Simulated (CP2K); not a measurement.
# C4H5S− (SMILES [C-]#CCSC): AM1

Aim: the vertical electron affinity of C4H5S− at AM1, from 2 runs. 

Program for the calculation: CP2K 2026.2.

1 further run of the same task is left out (set aside as unsound or not needed).

## Step 1: The structure to begin with

The species is C4H5S− (10 atoms), meant as a singlet with charge -1. As SMILES, `[C-]#CCSC`. The coordinates come from a GFN2-xTB relaxation. This is one conformer, not always the lowest.

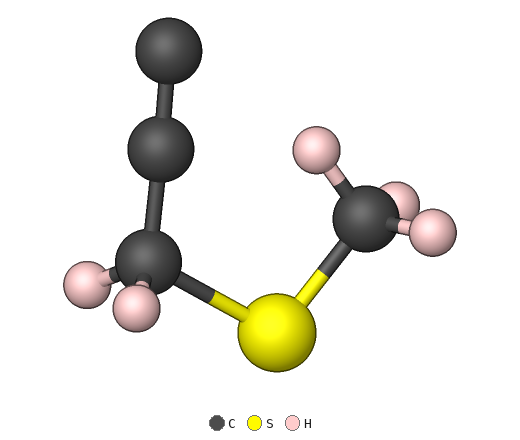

The structure, seen from a chosen angle (carbon dark grey, sulfur yellow, hydrogen pink).

## Step 2: Energy and gradient at AM1

Input file molecule.xyz:

```xyz
10

C      0.200780    -2.357720     0.507280
C      0.598730    -1.359540    -0.107190
C      1.093970    -0.229700    -0.830090
S      0.040510     1.414170    -0.552720
C     -1.111640     0.793610     0.682860
H      2.096060     0.101550    -0.529080
H      1.051190    -0.327410    -1.921840
H     -0.873140    -0.282580     0.789760
H     -2.133600     0.931020     0.334510
H     -0.962850     1.316590     1.626500
```

Input file qs.inp:

```
&GLOBAL
  PROJECT_NAME qs
  RUN_TYPE ENERGY_FORCE
  PRINT_LEVEL MEDIUM
&END GLOBAL
&FORCE_EVAL
  METHOD QS
  &DFT
    CHARGE -1
    &QS
      METHOD AM1
      EPS_DEFAULT 1.0E-10
      &SE
        &COULOMB
          CUTOFF [angstrom] 50
          RC_RANGE [angstrom] 0
        &END COULOMB
        &EXCHANGE
          CUTOFF [angstrom] 50
          RC_RANGE [angstrom] 0
        &END EXCHANGE
      &END SE
    &END QS
    &POISSON
      PERIODIC NONE
      POISSON_SOLVER ANALYTIC
    &END POISSON
    &SCF
      SCF_GUESS ATOMIC
      EPS_SCF 1.0E-06
      MAX_SCF 50
      &OT
        MINIMIZER CG
        PRECONDITIONER FULL_SINGLE_INVERSE
      &END OT
      &OUTER_SCF
        EPS_SCF 1.0E-06
        MAX_SCF 5
      &END OUTER_SCF
    &END SCF
    &PRINT
      &MOMENTS
        PERIODIC F
        REFERENCE COM
        MAX_MOMENT 1
      &END MOMENTS
      &MO_CUBES
        NLUMO 3
        NHOMO -1
        WRITE_CUBE F
      &END MO_CUBES
      &HIRSHFELD OFF
      &END HIRSHFELD
    &END PRINT
  &END DFT
  &SUBSYS
    &CELL
      ABC 14.2 13.8 13.5
      PERIODIC NONE
    &END CELL
    &TOPOLOGY
      COORD_FILE_NAME molecule.xyz
      COORD_FILE_FORMAT XYZ
      &CENTER_COORDINATES
      &END CENTER_COORDINATES
    &END TOPOLOGY
  &END SUBSYS
  &PRINT
    &FORCES ON
    &END FORCES
  &END PRINT
&END FORCE_EVAL
```

Started as:

```bash
$ OMP_NUM_THREADS=1 cp2k.psmp -i qs.inp > qs.out 2>&1
```

Log, shortened:

```text
CP2K| version string:                                       CP2K version 2026.2
[...]
 GLOBAL| Method name                                                        CP2K
[...]
 GLOBAL| Run type                                                   ENERGY_FORCE
[...]
                             - Atoms:                                         10
[...]
                             - Spherical basis functions:                     25
[...]
 Number of electrons:                                                         28
[...]
     1 OT CG       0.80E-01    0.0     0.25419306       -22.6606653058 -2.27E+01
[...]
    13 OT CG       0.31E+00    0.0     0.00000080       -28.3978467752 -1.66E-10
  *** SCF run converged in    13 steps ***
  Core-core repulsion energy [eV]:                           1759.77014156335918
  Core Hamiltonian energy [eV]:                             -1231.05238378796821
  Two-electron integral energy [eV]:                        -2602.92493415241233
  Electronic energy [eV]:                                   -2532.51485086417460
  Total energy [eV]:                                         -772.74470930081520
  Atomic reference energy [eV]:                               775.79562693907849
  Heat of formation [kcal/mol]:                                70.35583770263288
[...]
 SE_DIPOLE| Moment [Debye]          0.38265971      -5.68999995       1.22800823
 SE_DIPOLE| Derivative [a.u.]       0.00000000       0.00000000       0.00000000
 *** WARNING in qs_scf_post_se.F:140 :: Printing of MO cube files not ***
 *** implemented for Semi-Empirical method.                           ***
 ENERGY| Total FORCE_EVAL ( QS ) energy [hartree]            -28.397846775274012
 FORCES| Atomic forces [hartree/bohr]
 FORCES|   Atom     x               y               z               |f|
 FORCES|      1  5.68238353E-03  1.17239836E-02 -8.22628790E-03   1.54082149E-02
 FORCES|      2  9.76002433E-03  9.26406624E-03 -1.02116773E-02   1.68925827E-02
 FORCES|      3 -2.31841516E-02 -8.32139651E-03  1.97329909E-02   3.15617087E-02
 FORCES|      4  1.42364386E-03 -2.51647378E-02  8.79019001E-03   2.66937863E-02
 FORCES|      5  1.65023824E-02  1.01564498E-02 -1.81260873E-02   2.65336981E-02
 FORCES|      6  8.41055012E-03  3.33128365E-03  5.17879251E-03   1.04237563E-02
 FORCES|      7 -3.05128416E-03 -1.36096060E-03 -1.02172874E-02   1.07496749E-02
 FORCES|      8 -4.90810755E-03 -9.41056415E-03  6.86424807E-03   1.26398631E-02
 FORCES|      9 -1.31052301E-02  2.37331901E-03 -5.35574276E-03   1.43549183E-02
 FORCES|     10  2.46978910E-03  7.40855674E-03  1.15708611E-02   1.39596346E-02
 FORCES| Sum    -6.93889390E-17  9.02056208E-16 -6.52256027E-16
 FORCES| Total atomic force                                       1.11532872E-15
[...]
```

Wall time 1.3 s (1 thread of Arm Neoverse N1, shared host); peak memory 0.14 GiB.

## Step 3: Doublet [C4H5S]2−

molecule.xyz is that of step 2.

Input file calc.inp:

```
&FORCE_EVAL
    METHOD QS
    &DFT
        CHARGE -2
        MULTIPLICITY 2
        UKS T
        &QS
            METHOD AM1
            EPS_DEFAULT 1.0E-10
            &SE
                &COULOMB
                    CUTOFF [angstrom] 50
                    RC_RANGE [angstrom] 0
                &END COULOMB
                &EXCHANGE
                    CUTOFF [angstrom] 50
                    RC_RANGE [angstrom] 0
                &END EXCHANGE
            &END SE
        &END QS
        # isolated system
        &POISSON
            PERIODIC NONE
            POISSON_SOLVER ANALYTIC
        &END POISSON
        # self-consistent field
        &SCF
            SCF_GUESS ATOMIC
            EPS_SCF 1.0E-06
            MAX_SCF 100
            ADDED_MOS 4
            &DIAGONALIZATION
                ALGORITHM STANDARD
            &END DIAGONALIZATION
            &MIXING
                METHOD DIRECT_P_MIXING
                ALPHA 0.4
            &END MIXING
        &END SCF
        # extra output
        &PRINT
            &MOMENTS
                PERIODIC F
                REFERENCE COM
                MAX_MOMENT 1
            &END MOMENTS
            &MO ON
                ENERGIES T
                OCCUPATION_NUMBERS T
                NDIGITS 6
                &EACH
                    QS_SCF 0
                &END EACH
                ADD_LAST NUMERIC
            &END MO
            &HIRSHFELD OFF
            &END HIRSHFELD
        &END PRINT
    &END DFT
    # structure
    &SUBSYS
        &CELL
            ABC [angstrom] 14.2 13.8 13.5
            PERIODIC NONE
        &END CELL
        &TOPOLOGY
            COORD_FILE_NAME molecule.xyz
            COORD_FILE_FORMAT XYZ
            &CENTER_COORDINATES
            &END CENTER_COORDINATES
        &END TOPOLOGY
    &END SUBSYS
    # extra output
    &PRINT
        &FORCES ON
        &END FORCES
    &END PRINT
&END FORCE_EVAL

&GLOBAL
    PROJECT calc
    RUN_TYPE ENERGY_FORCE
    PRINT_LEVEL MEDIUM
&END GLOBAL
```

Started as:

```bash
$ OMP_NUM_THREADS=1 cp2k.psmp -i calc.inp > calc.out 2>&1
```

Log, shortened:

```text
CP2K| version string:                                       CP2K version 2026.2
[...]
 GLOBAL| Method name                                                        CP2K
[...]
 GLOBAL| Run type                                                   ENERGY_FORCE
[...]
                             - Atoms:                                         10
[...]
                             - Spherical basis functions:                     25
[...]
 Number of electrons:                                                         15
[...]
     1 P_Mix/Diag. 0.40E+00    0.0     0.40145245       -21.5532822659 -2.16E+01
[...]
    33 DIIS/Diag.  0.20E-06    0.0     0.00000085       -28.2246256769  4.35E-12
  *** SCF run converged in    33 steps ***
  Core-core repulsion energy [eV]:                           1759.77014156335918
  Core Hamiltonian energy [eV]:                             -1262.87948118937902
  Two-electron integral energy [eV]:                        -2529.84356775310152
  Electronic energy [eV]:                                   -2527.80126506592978
  Total energy [eV]:                                         -768.03112350257072
  Atomic reference energy [eV]:                               775.79562693907849
  Heat of formation [kcal/mol]:                               179.05371707492256
[...]
 SE_DIPOLE| Moment [Debye]          1.19102250      -6.32611159       0.78216162
 SE_DIPOLE| Derivative [a.u.]       0.00000000       0.00000000       0.00000000
 ENERGY| Total FORCE_EVAL ( QS ) energy [hartree]            -28.224625676932988
[...]
```

It took 0.57 s on 1 thread of Arm Neoverse N1, shared host; peak memory 0.13 GiB.

## Step 4: Summary of results

At AM1:

| quantity | value |
| --- | --- |
| singlet C4H5S−: total energy | -28.39785 Eh |
| singlet C4H5S−: heat of formation at this unrelaxed shape | 70.4 kcal/mol |
| singlet C4H5S−: largest force on an atom | 1.623 eV/Å |
| doublet [C4H5S]2−: total energy | -28.22463 Eh |
| doublet [C4H5S]2−: HOMO energy (highest over α and β) | 4.15 eV |
| doublet [C4H5S]2−: LUMO energy (lowest over α and β) | 11.32 eV |
| doublet [C4H5S]2−: heat of formation at this unrelaxed shape | 179.1 kcal/mol |
| doublet [C4H5S]2−: largest force on an atom | 1.606 eV/Å |
| vertical electron affinity (to the doublet dianion) | -4.714 eV |

What this shows: The dianion lies 4.71 eV (109 kcal/mol) above the anion: the electron isn't bound at this level. The largest force (singlet C4H5S−) is 1.62 eV/Å: the shape isn't a stationary point for this species at this level. The HOMO (doublet [C4H5S]2−) lies at positive energy, 4.15 eV: the electron is unbound at this level or held by a compact basis; values depend on the basis.
